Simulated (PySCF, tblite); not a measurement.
**C4H8P2S: geometry, infrared bands and NMR shifts**

What infrared bands and NMR shifts should C4H8P2S (`PP1(=S)CC=CC1`) show?

The runs use tblite 0.8.0 and PySCF 2.14.0, with density-fitted response routines of our own; the level of theory stands in each step. All values are computed, except where a source is named. Atoms are numbered from 0 throughout.

## (1) Starting geometry

15 atoms, charge 0, multiplicity 1; geometry from: force field or distance geometry start.

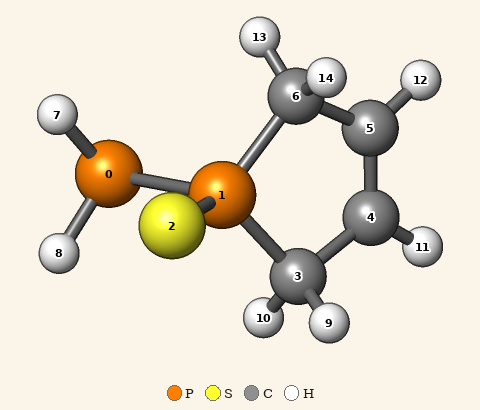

The starting geometry (phosphorus orange, sulfur yellow, carbon grey, hydrogen white), atoms numbered.

## (2) Relaxing the molecule with GFN2-xTB

Job settings and geometry (Å):

```
{"job": {"kind": "relax", "xc": "GFN2-xTB", "basis": "xTB"}, "charge": 0, "multiplicity": 1}
P      2.252200     0.505900     0.762700
P      0.616600    -0.009100    -0.575100
S      1.337500    -0.225800    -2.355700
C     -0.236600    -1.416100     0.171300
C     -1.405000    -0.789300     0.880800
C     -1.631800     0.512000     0.631700
C     -0.686600     1.213000    -0.308100
H      2.808100     1.533500    -0.036700
H      3.152700    -0.491400     0.331000
H     -0.598000    -2.124200    -0.577100
H      0.398900    -1.963300     0.884600
H     -2.045000    -1.377400     1.528200
H     -2.462000     1.051200     1.091000
H     -0.296100     2.133100     0.130600
H     -1.209300     1.456100    -1.235900
```

Run with:

```console
OMP_NUM_THREADS=1 python probes_run.py task.json out
```

One launch serves the whole session: the jobs run in the order shown.

**Question.** This job is followed by: GFN2-xTB harmonic vibrations, gas phase; GIAO PBE0/pcSseg-1 NMR shielding, non-relativistic, gas phase. What will the session give for the following? strongest single infrared mode (GFN2-xTB); zero-point energy (GFN2-xTB); 13C shifts against TMS (PBE0/pcSseg-1, means over atoms taken as alike); 1H shifts against TMS (PBE0/pcSseg-1, means over atoms taken as alike); 31P shifts against H3PO4 (PBE0/pcSseg-1); 33S shifts against CS2 (PBE0/pcSseg-1); surface potential, least and greatest.

As calculated:

| quantity | value |
| --- | --- |
| strongest single infrared mode (GFN2-xTB) | 850 cm⁻¹, 74 km/mol |
| zero-point energy (GFN2-xTB) | 66.6 kcal/mol |
| 13C shifts against TMS (PBE0/pcSseg-1, means over atoms taken as alike) | 134.8, 48.9 ppm |
| 1H shifts against TMS (PBE0/pcSseg-1, means over atoms taken as alike) | 5.92, 3.11, 2.86, 2.83 ppm |
| 31P shifts against H3PO4 (PBE0/pcSseg-1) | 35.8, -122.9 ppm |
| 33S shifts against CS2 (PBE0/pcSseg-1) | -100 ppm |
| surface potential, least and greatest | -1.32 V and 1.22 V |

What this shows: Over 29 steps the energy fell by 0.246 eV; of the close pairs, P1–C6 changed most, 1.806 to 1.858 Å. The lowest mode is imaginary (26i cm⁻¹), so the xTB geometry is not a minimum. The strongest single mode, at 850 cm⁻¹, is spread over many atoms; the largest shares are those of P1. Unscaled tight-binding wavenumbers are off by several per cent, some by more. Its intensities can rank the bands wrongly. C4, C5 (mean) (alkene CH) lies farthest downfield among carbon, at 134.8 ppm; as expected for a trigonal carbon in a double bond. The most deshielded hydrogen is H11, H12 (mean) (hydrogen on an alkene CH), at 5.92 ppm: a vinylic proton, deshielded by the sp2 carbon and the C=C anisotropy. At PBE0/pcSseg-1: The largest span, 369 ppm, is at S2, where the paramagnetic term is -454 ppm. By nearest atom (PBE0/pcSseg-1), the HOMO sits on S2 73 %; P0 14 % and the LUMO on P0 37 %; P1 21 %.

Wall time with 15 atoms in the input: PBE0/pcSseg-1 NMR shielding in PySCF, 28 s, on one thread of Arm Neoverse V2. Time covers all that its run computed. The hosts were shared with other jobs.
